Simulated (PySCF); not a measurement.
# C3H8O (SMILES CCCO) at HF/aug-cc-pVDZ (density fitting with cc-pvdz-jkfit)

What is the vertical ionisation energy of C3H8O at HF/aug-cc-pVDZ (density fitting with cc-pvdz-jkfit)? 

Program for the calculation: PySCF 2.14.0.

2 further runs of the same task are left out: 2 set aside as unsound or not needed.

## Step 1: The structure to begin with

C3H8O has 12 atoms, charge 0, and is taken as a singlet. As SMILES, `CCCO`. Geometry: relaxed at PBE0-D4/def2-TZVP. This is one conformer, not always the lowest.

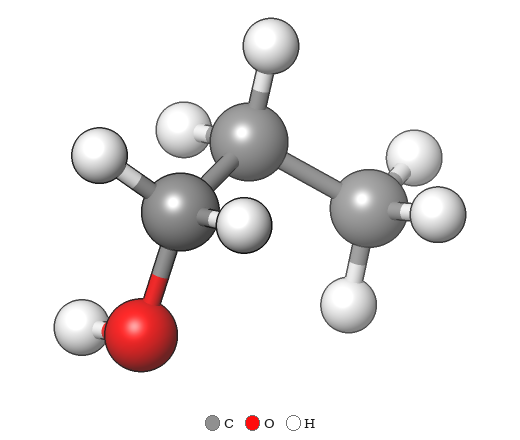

The structure, seen from a chosen angle (carbon grey, oxygen red, hydrogen white).

## Step 2: A single-point energy at HF/aug-cc-pVDZ (density fitting with cc-pvdz-jkfit)

job.py

```python
# CCCO
from pyscf import gto, scf

mol = gto.Mole()
mol.atom = [
    ('C', (-1.029700, 0.785700, 0.588800)),
    ('C', (-0.257400, -0.508700, 0.404700)),
    ('C', (1.065000, -0.318100, -0.314500)),
    ('O', (0.920600, 0.210100, -1.618000)),
    ('H', (-1.212200, 1.269700, -0.372400)),
    ('H', (-1.993900, 0.610500, 1.070800)),
    ('H', (-0.468300, 1.489200, 1.210100)),
    ('H', (-0.864200, -1.232800, -0.154700)),
    ('H', (-0.055200, -0.973100, 1.376600)),
    ('H', (1.682900, 0.404900, 0.225900)),
    ('H', (1.619100, -1.266700, -0.338200)),
    ('H', (0.411600, -0.415800, -2.139800)),
]
mol.max_memory = 1860
mol.verbose = 3
mol.charge = 0
mol.basis = 'aug-cc-pvdz'
mol.build()

hf = scf.RHF(mol)
hf = hf.density_fit(auxbasis='cc-pvdz-jkfit')
hf.conv_tol = 1e-10
hf.kernel()
if not hf.converged:
    hf = hf.newton().run(hf.mo_coeff, hf.mo_occ)

etot = hf.e_tot
print(f'total energy: {etot:.8f} hartree')
```

Started as:

```bash
$ OMP_NUM_THREADS=1 python job.py
```

The log of the run:

```text
converged SCF energy = -193.143929301596
total energy: -193.14392930 hartree
```

Wall time 2.2 s (1 thread of Arm Neoverse V2, shared host); peak memory 0.2 GiB.

## Step 3: The doublet cation

run.py

```python
from pyscf import gto

mol = gto.M(
    atom='''
C     -1.029700     0.785700     0.588800
C     -0.257400    -0.508700     0.404700
C      1.065000    -0.318100    -0.314500
O      0.920600     0.210100    -1.618000
H     -1.212200     1.269700    -0.372400
H     -1.993900     0.610500     1.070800
H     -0.468300     1.489200     1.210100
H     -0.864200    -1.232800    -0.154700
H     -0.055200    -0.973100     1.376600
H      1.682900     0.404900     0.225900
H      1.619100    -1.266700    -0.338200
H      0.411600    -0.415800    -2.139800
''',
    basis='aug-cc-pvdz',
    verbose=3,
    max_memory=1860,
    charge=1,
    spin=1,
)

mf = mol.UHF()
mf = mf.density_fit(auxbasis='cc-pvdz-jkfit')
mf.conv_tol = 1e-10
mf.kernel()
if not mf.converged:
    mf = mf.newton().run(mf.mo_coeff, mf.mo_occ)

etot = mf.e_tot
print('E(%s) = %.9f' % ('HF', etot))
```

Started as:

```bash
$ OMP_NUM_THREADS=1 python run.py
```

The log of the run:

```text
converged SCF energy = -192.798653554958  <S^2> = 0.76246255  2S+1 = 2.012424
E(HF) = -192.798653555
```

Wall time 7.5 s (1 thread of Arm Neoverse V2, shared host); peak memory 0.26 GiB.

## Step 4: Results

Level: HF/aug-cc-pVDZ (density fitting with cc-pvdz-jkfit).

| quantity | value |
| --- | --- |
| singlet C3H8O: total energy | -193.14393 Eh |
| singlet C3H8O: dipole moment | 1.78 D |
| singlet C3H8O: HOMO energy | -11.86 eV |
| singlet C3H8O: LUMO energy | 0.96 eV |
| singlet C3H8O: HOMO–LUMO gap | 12.81 eV |
| doublet cation: total energy | -192.79865 Eh |
| doublet cation: HOMO energy (highest over α and β) | -18.29 eV |
| doublet cation: LUMO energy (lowest over α and β) | -6.87 eV |
| doublet cation: ⟨S²⟩ | 0.762 |
| vertical ionisation energy (to the doublet cation) | 9.395 eV |

**Reading.** The vertical ionisation energy comes to 9.40 eV (217 kcal/mol). The negative HOMO energy of the first species, 11.86 eV, lies 2.46 eV above that difference. Mulliken charges (singlet C3H8O) run from -0.70 on O4 to +0.94 on C3; in a basis this large or diffuse they mean little.
